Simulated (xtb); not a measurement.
C$_{3}$H$_{11}$GeN: frequency calculation (part 1 of 2)

C$_{3}$H$_{11}$GeN (GeHMe2(NHMe)), computed with GFN2-xTB (xtb 6.7.1).

The geometry was optimised with GFN2-xTB.

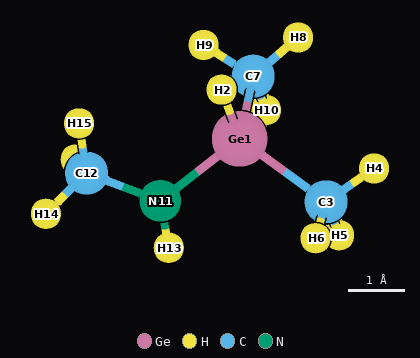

**Figure 1.** The structure (ball-and-stick view, seen at a tilt; atoms are numbered from 1 in the order of the input). Sticks mark near contacts. Bond lengths as drawn: C–Ge 1.97 to 1.99 Å, C–H 1.09 to 1.10 Å, C–N 1.45 Å, Ge–H 1.52 Å, Ge–N 1.83 Å and H–N 1.01 Å.

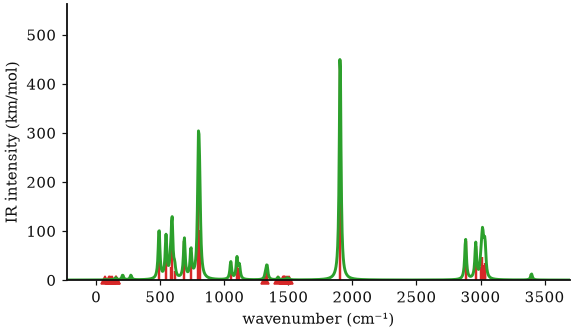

**Figure 2.** Harmonic infrared spectrum, unscaled: sticks (degenerate modes added up, dark ones marked on the axis) with a Lorentzian envelope of 16 cm⁻¹ full width, scaled to the tallest stick. 42 modes from 71 to 3398 cm⁻¹, none imaginary. The strongest line is at 1904 cm⁻¹ (450 km/mol).

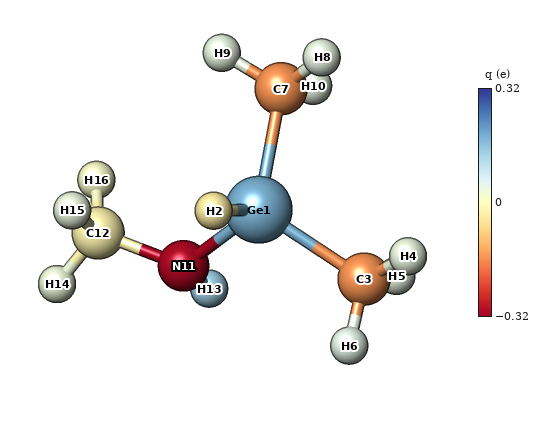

**Figure 3.** Mulliken charges, as the colour of each atom (ball-and-stick view, seen at a tilt; atoms are numbered from 1 in the order of the input). By element: Ge +0.18, H −0.03 to +0.14, C −0.15 to −0.02 and N −0.30 e.

The input that produced these results follows, with the program's output.

**Input (start.xyz)**
```
16
GeHMe2(NHMe)
Ge     0.431927     0.318679     0.382422
H      0.434442     0.353738     1.897262
C      2.259922     0.361734    -0.358960
H      2.787994     1.251726    -0.030318
H      2.234742     0.368424    -1.445534
H      2.823039    -0.508332    -0.036181
C     -0.689370     1.822144    -0.290558
H     -0.290936     2.777089     0.036194
H     -1.709301     1.738474     0.074841
H     -0.716273     1.819575    -1.377530
N     -0.230260    -1.345658     0.008907
C     -1.564387    -1.738175     0.421636
H     -0.037413    -1.680845    -0.925456
H     -1.647954    -2.827184     0.421541
H     -1.727099    -1.380007     1.437400
H     -2.359062    -1.331373    -0.215686
```

**File detailed.inp**
```
$chrg 0
$spin 0
$hess
   step=0.002
$end
```

Command:
```bash
xtb --input detailed.inp --hess -P 1 -- start.xyz > run.log
```

**Output**
```
* xtb version 6.7.1
   ID    Z sym.   atoms
    1   32 Ge     1
    2    1 H      2, 4-6, 8-10, 13-16
    3    6 C      3, 7, 12
    4    7 N      11

           -------------------------------------------------
          |                Calculation Setup                |
           -------------------------------------------------

          program call               : xtb --input detailed.inp --hess -P 1 -- start.xyz
          coordinate file            : start.xyz
          omp threads                :                     1

           -------------------------------------------------
          |                 G F N 2 - x T B                 |
           -------------------------------------------------

      * Hamiltonian:
        H0-scaling (s, p, d)           1.850000    2.230000    2.230000
        zeta-weighting                 0.500000
      * Dispersion:
        s8                             2.700000
        a1                             0.520000
        a2                             5.000000
        s9                             5.000000
      * Repulsion:
        kExp                           1.500000    1.000000
        rExp                           1.000000
      * Coulomb:
        alpha                          2.000000
        third order                    shell-resolved
        anisotropic                    true
        a3                             3.000000
        a5                             4.000000
        cn-shift                       1.200000
        cn-exp                         4.000000
        max-rad                        5.000000

          ...................................................
          :                      SETUP                      :
          :.................................................:
          :  # basis functions                  37          :
          :  # atomic orbitals                  36          :
          :  # shells                           22          :
          :  # electrons                        32          :
          :  max. iterations                   250          :
          :  Hamiltonian                  GFN2-xTB          :
          :  restarted?                      false          :
          :  GBSA solvation                  false          :
          :  PC potential                    false          :
          :  electronic temp.          300.0000000     K    :
          :  accuracy                    1.0000000          :
          :  -> integral cutoff          0.2500000E+02      :
          :  -> integral neglect         0.1000000E-07      :
          :  -> SCF convergence          0.1000000E-05 Eh   :
          :  -> wf. convergence          0.1000000E-03 e    :
          :  Broyden damping             0.4000000          :
          :  net charge                          0          :
          :  unpaired electrons                  0          :
          ...................................................

 iter      E             dE          RMSdq      gap      omega  full diag
   1    -16.7387800 -0.167388E+02  0.426E+00    6.00       0.0  T
   2    -16.5593314  0.179449E+00  0.860E+00    8.57       1.0  T
   3    -16.9739560 -0.414625E+00  0.494E+00    7.82       1.0  T
   4    -17.0407852 -0.668292E-01  0.217E+00    7.42       1.0  T
   5    -17.0679992 -0.272140E-01  0.230E-01    7.29       1.0  T
   6    -17.0677611  0.238134E-03  0.289E-01    7.27       1.0  T
   7    -17.0680231 -0.262058E-03  0.566E-02    7.29       1.0  T
   8    -17.0680249 -0.174936E-05  0.236E-02    7.29       1.1  T
   9    -17.0680267 -0.184689E-05  0.628E-03    7.29       4.0  T
  10    -17.0680268 -0.400808E-07  0.257E-03    7.29       9.7  T
  11    -17.0680268 -0.161805E-09  0.114E-03    7.29      22.0  T
  12    -17.0680268 -0.458779E-08  0.181E-04    7.29     137.8  T
  13    -17.0680268 -0.120828E-09  0.628E-05    7.29     398.2  T

   *** convergence criteria satisfied after 13 iterations ***

         #    Occupation            Energy/Eh            Energy/eV
      -------------------------------------------------------------
         1        2.0000           -0.6318827             -17.1944
       ...           ...                  ...                  ...
        10        2.0000           -0.4671467             -12.7117
        11        2.0000           -0.4667869             -12.7019
        12        2.0000           -0.4644141             -12.6374
        13        2.0000           -0.4249941             -11.5647
        14        2.0000           -0.4144310             -11.2772
        15        2.0000           -0.4082236             -11.1083
        16        2.0000           -0.3512764              -9.5587 (HOMO)
        17                         -0.0835085              -2.2724 (LUMO)
        18                         -0.0655293              -1.7831
        19                         -0.0423349              -1.1520
        20                         -0.0054510              -0.1483
        21                          0.0739306               2.0118
       ...                                ...                  ...
        36                          1.1720159              31.8922
      -------------------------------------------------------------
                  HL-Gap            0.2677679 Eh            7.2863 eV
             Fermi-level           -0.2173925 Eh           -5.9156 eV

 SCC (total)                   0 d,  0 h,  0 min,  0.012 sec
 SCC setup                      ...        0 min,  0.000 sec (  1.272%)
 Dispersion                     ...        0 min,  0.000 sec (  0.767%)
 classical contributions        ...        0 min,  0.000 sec (  0.243%)
 integral evaluation            ...        0 min,  0.002 sec ( 13.788%)
 iterations                     ...        0 min,  0.006 sec ( 52.690%)
 molecular gradient             ...        0 min,  0.003 sec ( 30.114%)
 printout                       ...        0 min,  0.000 sec (  1.050%)

         :::::::::::::::::::::::::::::::::::::::::::::::::::::
         ::                     SUMMARY                     ::
         :::::::::::::::::::::::::::::::::::::::::::::::::::::
         :: total energy             -16.859770985812 Eh    ::
         :: gradient norm              0.000033433210 Eh/a0 ::
         :: HOMO-LUMO gap              7.286335501242 eV    ::
         ::.................................................::
         :: SCC energy               -17.067990538515 Eh    ::
         :: -> isotropic ES            0.010472562021 Eh    ::
         :: -> anisotropic ES          0.005664745348 Eh    ::
         :: -> anisotropic XC          0.011212789658 Eh    ::
         :: -> dispersion             -0.008905863806 Eh    ::
         :: repulsion energy           0.208219552703 Eh    ::
         :: add. restraining           0.000000000000 Eh    ::
         :: total charge               0.000000000000 e     ::
         :::::::::::::::::::::::::::::::::::::::::::::::::::::

           -------------------------------------------------
          |                Numerical Hessian                |
           -------------------------------------------------
step length          :   0.00200
SCC accuracy         :   0.30000
Hessian scale factor :   1.00000
frozen atoms in %    :   0.00000    0
RMS gradient         :   0.00003
estimated CPU  time      0.01 min

writing file <hessian>.

 projected vibrational frequencies (cm⁻¹)
eigval :       -0.00    -0.00    -0.00     0.00     0.00     0.00
eigval :       70.74    99.69   111.30   121.81   152.58   154.92
eigval :      206.65   270.99   490.53   544.97   581.28   591.96
eigval :      612.48   687.72   739.48   797.16   802.01   808.61
eigval :     1050.37  1098.60  1117.88  1319.90  1325.00  1333.40
eigval :     1419.75  1461.78  1464.77  1466.96  1469.91  1490.91
eigval :     1504.02  1904.03  2883.11  2962.50  3002.77  3010.10
eigval :     3014.52  3019.58  3029.74  3032.44  3036.77  3397.72
           -------------------------------------------------
          |                Property Printout                |
           -------------------------------------------------

    * Orbital Energies and Occupations

         #    Occupation            Energy/Eh            Energy/eV
      -------------------------------------------------------------
         1        2.0000           -0.6318829             -17.1944
       ...           ...                  ...                  ...
         4        2.0000           -0.5685001             -15.4697
         5        2.0000           -0.5526172             -15.0375
         6        2.0000           -0.5076427             -13.8137
         7        2.0000           -0.4892315             -13.3127
         8        2.0000           -0.4770268             -12.9806
         9        2.0000           -0.4725211             -12.8580
        10        2.0000           -0.4671466             -12.7117
        11        2.0000           -0.4667866             -12.7019
        12        2.0000           -0.4644139             -12.6373
        13        2.0000           -0.4249940             -11.5647
        14        2.0000           -0.4144313             -11.2773
        15        2.0000           -0.4082234             -11.1083
        16        2.0000           -0.3512761              -9.5587 (HOMO)
        17                         -0.0835085              -2.2724 (LUMO)
        18                         -0.0655294              -1.7831
        19                         -0.0423350              -1.1520
        20                         -0.0054513              -0.1483
        21                          0.0739306               2.0118
        22                          0.0976129               2.6562
        23                          0.1550241               4.2184
        24                          0.1751108               4.7650
        25                          0.1866151               5.0781
        26                          0.1913079               5.2058
        27                          0.1942249               5.2851
       ...                                ...                  ...
        36                          1.1720156              31.8922
      -------------------------------------------------------------
                  HL-Gap            0.2677676 Eh            7.2863 eV
             Fermi-level           -0.2173923 Eh           -5.9155 eV
```

Time and hardware: the xtb run behind this (16 atoms in its input) took 0.75 s (wall time) on one thread of Intel Xeon at 2.7 GHz. The host was shared with other jobs, which can slow a run.
